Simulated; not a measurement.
Molecular dynamics of AlNH₆O₂ (part 1 of 4)

The run: molecular dynamics of AlNH₆O₂. Method and program: RHF/6-31G*.

It belongs to a series of runs on one base structure; here: dynamics from the highest image of the converged band. Figures and captions count atoms from 1; the log counts them from 0 in places.

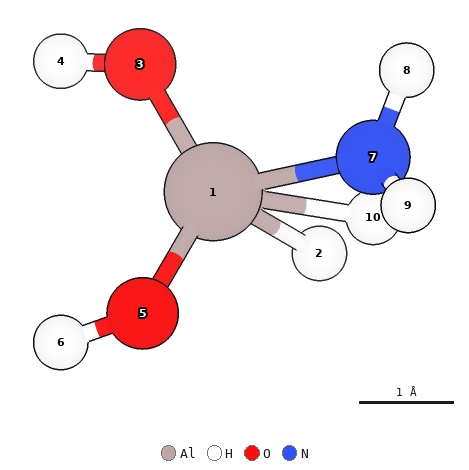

Fig. 1: The starting structure (ball-and-stick view, seen at a tilt; atoms are numbered from 1 in the order of the input). Sticks mark near contacts. Bond lengths as drawn: Al–H 1.83 to 1.84 Å, Al–N 1.88 Å, Al–O 1.70 Å, H–N 1.00 Å and H–O 0.94 Å.

## Summary

```json
{"quantity": "outcome", "value": "finished"}
{"quantity": "mean temperature over the second half", "value": "1288 K"}
{"quantity": "trajectory", "value": "200 steps, 100 fs"}
{"quantity": "ensemble", "value": "nve"}
{"quantity": "temperature in the input", "value": "300.0 K"}
{"quantity": "time step", "value": "0.5 fs"}
{"quantity": "potential energy (last step)", "value": "−12235.6509 eV"}
{"quantity": "mean-field energy (last step)", "value": "−12235.6509 eV"}
{"quantity": "largest force (length of the vector) (last step)", "value": "2.290 eV/Å"}
{"quantity": "hardware", "value": "1 thread of Arm Neoverse V1, 24 GiB of memory available, shared host"}
{"quantity": "wall time", "value": "3.9 min"}
{"quantity": "peak memory", "value": "0.15 GiB"}
```

So short a trajectory is not equilibrated.

## The input
```yaml
crystal:
  periodic: [false, false, false]
  atoms:
    - { symbol: Al, position_ang: [0.005878, 0.341506, 0.016352] }
    - { symbol: H, position_ang: [-0.130002, -0.043539, 1.808578] }
    - { symbol: O, position_ang: [1.511073, -0.207098, -0.547958] }
    - { symbol: H, position_ang: [1.695462, -1.026165, -0.976696] }
    - { symbol: O, position_ang: [-1.494294, 0.030991, -0.714583] }
    - { symbol: H, position_ang: [-1.736732, -0.707761, -1.247112] }
    - { symbol: "N", position_ang: [0.0944, 2.018699, 0.862275] }
    - { symbol: H, position_ang: [0.958962, 2.524759, 0.915717] }
    - { symbol: H, position_ang: [-0.676054, 2.659868, 0.821755] }
    - { symbol: H, position_ang: [-0.043895, 0.95504, 1.73807] }
basis:
  gaussian: { orbitals: "6-31G*" }
hamiltonian:
  xc: hf
md:
  timestep: 0.5
  n_steps: 200
  ensemble: nve
  temperature: 300.0
  initial_velocities: maxwell_boltzmann
  seed: 10675
```

Launched with:
```bash
dft run input.yaml --threads 1 --pin off --max-ram 2048MiB --backend cpu --events-out ev --progress --plain --runs-dir out
```

## The program's output
```
Engine: dft, aarch64-unknown-linux-gnu
Functional definition: HF
  exchange = exact_x
  correlation = 0
802 factors; integrals over basis functions are off by at most 5.3e-4 eV
mean field evaluation 1: about -12229.2203 eV, gradient 5.4e1 eV
mean field evaluation 2: about -12229.2640 eV, gradient 5.4e1 eV
mean field evaluation 4: about -12234.7165 eV, gradient 2.7e0 eV
mean field evaluation 8: about -12234.7499 eV, gradient 1.9e-1 eV
mean field -12234.75002950 eV, -449.6187705727 hartree, gradient 1.8e-5 eV, S^2 0.000000; 0 other end points of the search recorded, 0 dependent functions left out
the calculation of the forces begins
reference -12234.75002950 eV, -449.6187705727 hartree; 21, 21 occupied and 55, 55 virtual orbitals, 802 factors
md step     0: t =     0.00 fs  T =   300.0 K  F+E_penalty+E_count = -12234.75002950 eV  E_kin = 0.310224 eV  conserved = -12234.43980550 eV  (32 SCF iters)
these checks for a lower state are left out or cut short: starts, cluster_reference, orbital_swaps, neighbouring_geometries, increment
802 factors; integrals over basis functions are off by at most 5.3e-4 eV
mean field evaluation 16: about -12234.7445 eV, gradient 2.0e-4 eV
mean field -12234.74452106 eV, -449.6185681413 hartree, gradient 2.8e-5 eV, S^2 0.000000; 0 other end points of the search recorded, 0 dependent functions left out
the calculation of the forces begins
reference -12234.74452106 eV, -449.6185681413 hartree; 21, 21 occupied and 55, 55 virtual orbitals, 802 factors
md step     1: t =     0.50 fs  T =   294.8 K  F+E_penalty+E_count = -12234.74452106 eV  E_kin = 0.304802 eV  conserved = -12234.43971869 eV  (32 SCF iters)
[... from here on the SCF iterations and repeated set-up lines of each step are left out, up to the last step ...]
md step     2: t =     1.00 fs  T =   280.6 K  F+E_penalty+E_count = -12234.72959676 eV  E_kin = 0.290201 eV  conserved = -12234.43939566 eV  (32 SCF iters)
md step     3: t =     1.50 fs  T =   262.5 K  F+E_penalty+E_count = -12234.71040195 eV  E_kin = 0.271409 eV  conserved = -12234.43899296 eV  (32 SCF iters)
md step     4: t =     2.00 fs  T =   246.1 K  F+E_penalty+E_count = -12234.69321088 eV  E_kin = 0.254469 eV  conserved = -12234.43874157 eV  (32 SCF iters)
md step     5: t =     2.50 fs  T =   235.2 K  F+E_penalty+E_count = -12234.68194705 eV  E_kin = 0.243168 eV  conserved = -12234.43877882 eV  (32 SCF iters)
md step     6: t =     3.00 fs  T =   229.3 K  F+E_penalty+E_count = -12234.67613737 eV  E_kin = 0.237101 eV  conserved = -12234.43903607 eV  (32 SCF iters)
md step     7: t =     3.50 fs  T =   225.0 K  F+E_penalty+E_count = -12234.67192177 eV  E_kin = 0.232622 eV  conserved = -12234.43929949 eV  (32 SCF iters)
md step     8: t =     4.00 fs  T =   218.4 K  F+E_penalty+E_count = -12234.66523994 eV  E_kin = 0.225859 eV  conserved = -12234.43938074 eV  (32 SCF iters)
md step     9: t =     4.50 fs  T =   208.4 K  F+E_penalty+E_count = -12234.65472177 eV  E_kin = 0.215491 eV  conserved = -12234.43923046 eV  (32 SCF iters)
md step    10: t =     5.00 fs  T =   196.9 K  F+E_penalty+E_count = -12234.64254595 eV  E_kin = 0.203617 eV  conserved = -12234.43892918 eV  (32 SCF iters)
md step    11: t =     5.50 fs  T =   188.3 K  F+E_penalty+E_count = -12234.63330124 eV  E_kin = 0.194690 eV  conserved = -12234.43861132 eV  (32 SCF iters)
md step    12: t =     6.00 fs  T =   187.2 K  F+E_penalty+E_count = -12234.63193400 eV  E_kin = 0.193534 eV  conserved = -12234.43839975 eV  (31 SCF iters)
md step    13: t =     6.50 fs  T =   196.7 K  F+E_penalty+E_count = -12234.64182010 eV  E_kin = 0.203446 eV  conserved = -12234.43837456 eV  (31 SCF iters)
md step    14: t =     7.00 fs  T =   217.5 K  F+E_penalty+E_count = -12234.66350598 eV  E_kin = 0.224939 eV  conserved = -12234.43856660 eV  (31 SCF iters)
md step    15: t =     7.50 fs  T =   246.9 K  F+E_penalty+E_count = -12234.69427365 eV  E_kin = 0.255318 eV  conserved = -12234.43895585 eV  (31 SCF iters)
md step    16: t =     8.00 fs  T =   279.6 K  F+E_penalty+E_count = -12234.72857356 eV  E_kin = 0.289113 eV  conserved = -12234.43946085 eV  (31 SCF iters)
md step    17: t =     8.50 fs  T =   309.0 K  F+E_penalty+E_count = -12234.75946067 eV  E_kin = 0.319543 eV  conserved = -12234.43991810 eV  (31 SCF iters)
md step    18: t =     9.00 fs  T =   329.9 K  F+E_penalty+E_count = -12234.78124420 eV  E_kin = 0.341162 eV  conserved = -12234.44008175 eV  (32 SCF iters)
md step    19: t =     9.50 fs  T =   341.8 K  F+E_penalty+E_count = -12234.79316209 eV  E_kin = 0.353442 eV  conserved = -12234.43972001 eV  (32 SCF iters)
md step    20: t =    10.00 fs  T =   351.6 K  F+E_penalty+E_count = -12234.80242452 eV  E_kin = 0.363557 eV  conserved = -12234.43886742 eV  (33 SCF iters)
md step    21: t =    10.50 fs  T =   372.2 K  F+E_penalty+E_count = -12234.82297554 eV  E_kin = 0.384927 eV  conserved = -12234.43804824 eV  (32 SCF iters)
md step    22: t =    11.00 fs  T =   415.2 K  F+E_penalty+E_count = -12234.86733529 eV  E_kin = 0.429338 eV  conserved = -12234.43799752 eV  (33 SCF iters)
md step    23: t =    11.50 fs  T =   480.8 K  F+E_penalty+E_count = -12234.93608269 eV  E_kin = 0.497192 eV  conserved = -12234.43889025 eV  (33 SCF iters)
md step    24: t =    12.00 fs  T =   556.6 K  F+E_penalty+E_count = -12235.01561774 eV  E_kin = 0.575545 eV  conserved = -12234.44007295 eV  (33 SCF iters)
md step    25: t =    12.50 fs  T =   625.6 K  F+E_penalty+E_count = -12235.08766935 eV  E_kin = 0.646923 eV  conserved = -12234.44074619 eV  (33 SCF iters)
md step    26: t =    13.00 fs  T =   677.5 K  F+E_penalty+E_count = -12235.14121185 eV  E_kin = 0.700578 eV  conserved = -12234.44063364 eV  (32 SCF iters)
md step    27: t =    13.50 fs  T =   712.9 K  F+E_penalty+E_count = -12235.17711604 eV  E_kin = 0.737148 eV  conserved = -12234.43996768 eV  (32 SCF iters)
md step    28: t =    14.00 fs  T =   740.7 K  F+E_penalty+E_count = -12235.20507993 eV  E_kin = 0.765931 eV  conserved = -12234.43914933 eV  (33 SCF iters)
md step    29: t =    14.50 fs  T =   772.7 K  F+E_penalty+E_count = -12235.23755274 eV  E_kin = 0.799034 eV  conserved = -12234.43851917 eV  (33 SCF iters)
md step    30: t =    15.00 fs  T =   818.1 K  F+E_penalty+E_count = -12235.28426899 eV  E_kin = 0.845966 eV  conserved = -12234.43830297 eV  (33 SCF iters)
md step    31: t =    15.50 fs  T =   879.9 K  F+E_penalty+E_count = -12235.34853517 eV  E_kin = 0.909914 eV  conserved = -12234.43862117 eV  (33 SCF iters)
md step    32: t =    16.00 fs  T =   953.4 K  F+E_penalty+E_count = -12235.42535133 eV  E_kin = 0.985888 eV  conserved = -12234.43946288 eV  (33 SCF iters)
md step    33: t =    16.50 fs  T =  1026.3 K  F+E_penalty+E_count = -12235.50187543 eV  E_kin = 1.061297 eV  conserved = -12234.44057872 eV  (32 SCF iters)
md step    34: t =    17.00 fs  T =  1083.5 K  F+E_penalty+E_count = -12235.56177102 eV  E_kin = 1.120404 eV  conserved = -12234.44136727 eV  (32 SCF iters)
md step    35: t =    17.50 fs  T =  1115.5 K  F+E_penalty+E_count = -12235.59463244 eV  E_kin = 1.153560 eV  conserved = -12234.44107279 eV  (32 SCF iters)
md step    36: t =    18.00 fs  T =  1128.5 K  F+E_penalty+E_count = -12235.60661943 eV  E_kin = 1.166989 eV  conserved = -12234.43963039 eV  (32 SCF iters)
md step    37: t =    18.50 fs  T =  1142.6 K  F+E_penalty+E_count = -12235.61993844 eV  E_kin = 1.181582 eV  conserved = -12234.43835663 eV  (33 SCF iters)
md step    38: t =    19.00 fs  T =  1174.6 K  F+E_penalty+E_count = -12235.65332699 eV  E_kin = 1.214672 eV  conserved = -12234.43865517 eV  (33 SCF iters)
md step    39: t =    19.50 fs  T =  1220.9 K  F+E_penalty+E_count = -12235.70257573 eV  E_kin = 1.262526 eV  conserved = -12234.44004977 eV  (33 SCF iters)
md step    40: t =    20.00 fs  T =  1262.8 K  F+E_penalty+E_count = -12235.74689188 eV  E_kin = 1.305858 eV  conserved = -12234.44103414 eV  (33 SCF iters)
md step    41: t =    20.50 fs  T =  1285.5 K  F+E_penalty+E_count = -12235.77034441 eV  E_kin = 1.329338 eV  conserved = -12234.44100657 eV  (34 SCF iters)
md step    42: t =    21.00 fs  T =  1287.7 K  F+E_penalty+E_count = -12235.77193224 eV  E_kin = 1.331604 eV  conserved = -12234.44032777 eV  (33 SCF iters)
md step    43: t =    21.50 fs  T =  1278.2 K  F+E_penalty+E_count = -12235.76126536 eV  E_kin = 1.321745 eV  conserved = -12234.43952048 eV  (33 SCF iters)
md step    44: t =    22.00 fs  T =  1268.4 K  F+E_penalty+E_count = -12235.75060131 eV  E_kin = 1.311670 eV  conserved = -12234.43893170 eV  (32 SCF iters)
md step    45: t =    22.50 fs  T =  1267.1 K  F+E_penalty+E_count = -12235.74902593 eV  E_kin = 1.310268 eV  conserved = -12234.43875837 eV  (32 SCF iters)
md step    46: t =    23.00 fs  T =  1276.5 K  F+E_penalty+E_count = -12235.75908289 eV  E_kin = 1.319994 eV  conserved = -12234.43908869 eV  (33 SCF iters)
md step    47: t =    23.50 fs  T =  1291.6 K  F+E_penalty+E_count = -12235.77547128 eV  E_kin = 1.335630 eV  conserved = -12234.43984176 eV  (33 SCF iters)
md step    48: t =    24.00 fs  T =  1301.7 K  F+E_penalty+E_count = -12235.78673054 eV  E_kin = 1.346096 eV  conserved = -12234.44063405 eV  (33 SCF iters)
md step    49: t =    24.50 fs  T =  1296.7 K  F+E_penalty+E_count = -12235.78164750 eV  E_kin = 1.340880 eV  conserved = -12234.44076765 eV  (33 SCF iters)
md step    50: t =    25.00 fs  T =  1276.5 K  F+E_penalty+E_count = -12235.75971999 eV  E_kin = 1.319959 eV  conserved = -12234.43976108 eV  (33 SCF iters)
md step    51: t =    25.50 fs  T =  1255.9 K  F+E_penalty+E_count = -12235.73705386 eV  E_kin = 1.298707 eV  conserved = -12234.43834698 eV  (33 SCF iters)
md step    52: t =    26.00 fs  T =  1253.6 K  F+E_penalty+E_count = -12235.73449593 eV  E_kin = 1.296298 eV  conserved = -12234.43819799 eV  (33 SCF iters)
md step    53: t =    26.50 fs  T =  1271.2 K  F+E_penalty+E_count = -12235.75415055 eV  E_kin = 1.314535 eV  conserved = -12234.43961519 eV  (33 SCF iters)
md step    54: t =    27.00 fs  T =  1290.5 K  F+E_penalty+E_count = -12235.77545485 eV  E_kin = 1.334511 eV  conserved = -12234.44094420 eV  (33 SCF iters)
md step    55: t =    27.50 fs  T =  1293.1 K  F+E_penalty+E_count = -12235.77813980 eV  E_kin = 1.337198 eV  conserved = -12234.44094205 eV  (33 SCF iters)
md step    56: t =    28.00 fs  T =  1277.4 K  F+E_penalty+E_count = -12235.76086783 eV  E_kin = 1.320941 eV  conserved = -12234.43992721 eV  (33 SCF iters)
md step    57: t =    28.50 fs  T =  1256.3 K  F+E_penalty+E_count = -12235.73799619 eV  E_kin = 1.299165 eV  conserved = -12234.43883105 eV  (33 SCF iters)
md step    58: t =    29.00 fs  T =  1245.4 K  F+E_penalty+E_count = -12235.72608080 eV  E_kin = 1.287820 eV  conserved = -12234.43826063 eV  (33 SCF iters)
md step    59: t =    29.50 fs  T =  1253.1 K  F+E_penalty+E_count = -12235.73413088 eV  E_kin = 1.295790 eV  conserved = -12234.43834043 eV  (33 SCF iters)
md step    60: t =    30.00 fs  T =  1278.5 K  F+E_penalty+E_count = -12235.76101606 eV  E_kin = 1.322074 eV  conserved = -12234.43894223 eV  (33 SCF iters)
md step    61: t =    30.50 fs  T =  1312.6 K  F+E_penalty+E_count = -12235.79718833 eV  E_kin = 1.357323 eV  conserved = -12234.43986553 eV  (33 SCF iters)
md step    62: t =    31.00 fs  T =  1341.6 K  F+E_penalty+E_count = -12235.82814887 eV  E_kin = 1.387358 eV  conserved = -12234.44079054 eV  (36 SCF iters)
md step    63: t =    31.50 fs  T =  1352.9 K  F+E_penalty+E_count = -12235.84010222 eV  E_kin = 1.398963 eV  conserved = -12234.44113961 eV  (33 SCF iters)
md step    64: t =    32.00 fs  T =  1343.0 K  F+E_penalty+E_count = -12235.82910717 eV  E_kin = 1.388810 eV  conserved = -12234.44029692 eV  (33 SCF iters)
md step    65: t =    32.50 fs  T =  1325.7 K  F+E_penalty+E_count = -12235.80939709 eV  E_kin = 1.370867 eV  conserved = -12234.43852991 eV  (32 SCF iters)
md step    66: t =    33.00 fs  T =  1325.1 K  F+E_penalty+E_count = -12235.80772896 eV  E_kin = 1.370226 eV  conserved = -12234.43750257 eV  (33 SCF iters)
md step    67: t =    33.50 fs  T =  1354.4 K  F+E_penalty+E_count = -12235.83898948 eV  E_kin = 1.400510 eV  conserved = -12234.43847958 eV  (33 SCF iters)
md step    68: t =    34.00 fs  T =  1400.6 K  F+E_penalty+E_count = -12235.88879913 eV  E_kin = 1.448377 eV  conserved = -12234.44042246 eV  (33 SCF iters)
md step    69: t =    34.50 fs  T =  1437.4 K  F+E_penalty+E_count = -12235.92786052 eV  E_kin = 1.486343 eV  conserved = -12234.44151727 eV  (33 SCF iters)
md step    70: t =    35.00 fs  T =  1447.7 K  F+E_penalty+E_count = -12235.93826851 eV  E_kin = 1.497015 eV  conserved = -12234.44125316 eV  (33 SCF iters)
md step    71: t =    35.50 fs  T =  1433.6 K  F+E_penalty+E_count = -12235.92264007 eV  E_kin = 1.482448 eV  conserved = -12234.44019198 eV  (33 SCF iters)
md step    72: t =    36.00 fs  T =  1409.6 K  F+E_penalty+E_count = -12235.89670432 eV  E_kin = 1.457669 eV  conserved = -12234.43903573 eV  (33 SCF iters)
md step    73: t =    36.50 fs  T =  1392.6 K  F+E_penalty+E_count = -12235.87833158 eV  E_kin = 1.440037 eV  conserved = -12234.43829479 eV  (33 SCF iters)
md step    74: t =    37.00 fs  T =  1393.3 K  F+E_penalty+E_count = -12235.87903683 eV  E_kin = 1.440750 eV  conserved = -12234.43828702 eV  (33 SCF iters)
md step    75: t =    37.50 fs  T =  1411.6 K  F+E_penalty+E_count = -12235.89879298 eV  E_kin = 1.459709 eV  conserved = -12234.43908428 eV  (33 SCF iters)
md step    76: t =    38.00 fs  T =  1435.8 K  F+E_penalty+E_count = -12235.92513144 eV  E_kin = 1.484742 eV  conserved = -12234.44038915 eV  (32 SCF iters)
md step    77: t =    38.50 fs  T =  1447.4 K  F+E_penalty+E_count = -12235.93824899 eV  E_kin = 1.496770 eV  conserved = -12234.44147903 eV  (33 SCF iters)
md step    78: t =    39.00 fs  T =  1432.3 K  F+E_penalty+E_count = -12235.92254037 eV  E_kin = 1.481112 eV  conserved = -12234.44142853 eV  (33 SCF iters)
md step    79: t =    39.50 fs  T =  1392.9 K  F+E_penalty+E_count = -12235.88026177 eV  E_kin = 1.440341 eV  conserved = -12234.43992120 eV  (33 SCF iters)
md step    80: t =    40.00 fs  T =  1350.6 K  F+E_penalty+E_count = -12235.83478216 eV  E_kin = 1.396599 eV  conserved = -12234.43818351 eV  (33 SCF iters)
md step    81: t =    40.50 fs  T =  1328.5 K  F+E_penalty+E_count = -12235.81180681 eV  E_kin = 1.373773 eV  conserved = -12234.43803357 eV  (33 SCF iters)
md step    82: t =    41.00 fs  T =  1329.2 K  F+E_penalty+E_count = -12235.81385535 eV  E_kin = 1.374459 eV  conserved = -12234.43939614 eV  (33 SCF iters)
md step    83: t =    41.50 fs  T =  1335.0 K  F+E_penalty+E_count = -12235.82104460 eV  E_kin = 1.380491 eV  conserved = -12234.44055348 eV  (32 SCF iters)
md step    84: t =    42.00 fs  T =  1329.2 K  F+E_penalty+E_count = -12235.81508361 eV  E_kin = 1.374500 eV  conserved = -12234.44058390 eV  (34 SCF iters)
md step    85: t =    42.50 fs  T =  1309.4 K  F+E_penalty+E_count = -12235.79386306 eV  E_kin = 1.353990 eV  conserved = -12234.43987276 eV  (33 SCF iters)
md step    86: t =    43.00 fs  T =  1284.3 K  F+E_penalty+E_count = -12235.76720436 eV  E_kin = 1.328106 eV  conserved = -12234.43909839 eV  (33 SCF iters)
md step    87: t =    43.50 fs  T =  1265.1 K  F+E_penalty+E_count = -12235.74685063 eV  E_kin = 1.308218 eV  conserved = -12234.43863215 eV  (33 SCF iters)
md step    88: t =    44.00 fs  T =  1258.8 K  F+E_penalty+E_count = -12235.74022095 eV  E_kin = 1.301657 eV  conserved = -12234.43856381 eV  (34 SCF iters)
md step    89: t =    44.50 fs  T =  1266.4 K  F+E_penalty+E_count = -12235.74846791 eV  E_kin = 1.309582 eV  conserved = -12234.43888626 eV  (33 SCF iters)
md step    90: t =    45.00 fs  T =  1283.2 K  F+E_penalty+E_count = -12235.76645852 eV  E_kin = 1.326905 eV  conserved = -12234.43955369 eV  (33 SCF iters)
md step    91: t =    45.50 fs  T =  1299.3 K  F+E_penalty+E_count = -12235.78389850 eV  E_kin = 1.343565 eV  conserved = -12234.44033319 eV  (34 SCF iters)
md step    92: t =    46.00 fs  T =  1304.5 K  F+E_penalty+E_count = -12235.78960392 eV  E_kin = 1.348971 eV  conserved = -12234.44063244 eV  (33 SCF iters)
md step    93: t =    46.50 fs  T =  1296.5 K  F+E_penalty+E_count = -12235.78059341 eV  E_kin = 1.340735 eV  conserved = -12234.43985870 eV  (34 SCF iters)
md step    94: t =    47.00 fs  T =  1287.3 K  F+E_penalty+E_count = -12235.76968898 eV  E_kin = 1.331203 eV  conserved = -12234.43848604 eV  (33 SCF iters)
md step    95: t =    47.50 fs  T =  1294.9 K  F+E_penalty+E_count = -12235.77715520 eV  E_kin = 1.339003 eV  conserved = -12234.43815172 eV  (33 SCF iters)
md step    96: t =    48.00 fs  T =  1323.0 K  F+E_penalty+E_count = -12235.80753268 eV  E_kin = 1.368088 eV  conserved = -12234.43944477 eV  (33 SCF iters)
md step    97: t =    48.50 fs  T =  1354.7 K  F+E_penalty+E_count = -12235.84178268 eV  E_kin = 1.400896 eV  conserved = -12234.44088689 eV  (33 SCF iters)
md step    98: t =    49.00 fs  T =  1370.0 K  F+E_penalty+E_count = -12235.85775679 eV  E_kin = 1.416638 eV  conserved = -12234.44111843 eV  (33 SCF iters)
md step    99: t =    49.50 fs  T =  1363.7 K  F+E_penalty+E_count = -12235.85043341 eV  E_kin = 1.410165 eV  conserved = -12234.44026867 eV  (32 SCF iters)
md step   100: t =    50.00 fs  T =  1346.5 K  F+E_penalty+E_count = -12235.83155702 eV  E_kin = 1.392396 eV  conserved = -12234.43916115 eV  (32 SCF iters)
md step   101: t =    50.50 fs  T =  1333.9 K  F+E_penalty+E_count = -12235.81781844 eV  E_kin = 1.379390 eV  conserved = -12234.43842836 eV  (33 SCF iters)
md step   102: t =    51.00 fs  T =  1336.8 K  F+E_penalty+E_count = -12235.82072865 eV  E_kin = 1.382398 eV  conserved = -12234.43833050 eV  (33 SCF iters)
```
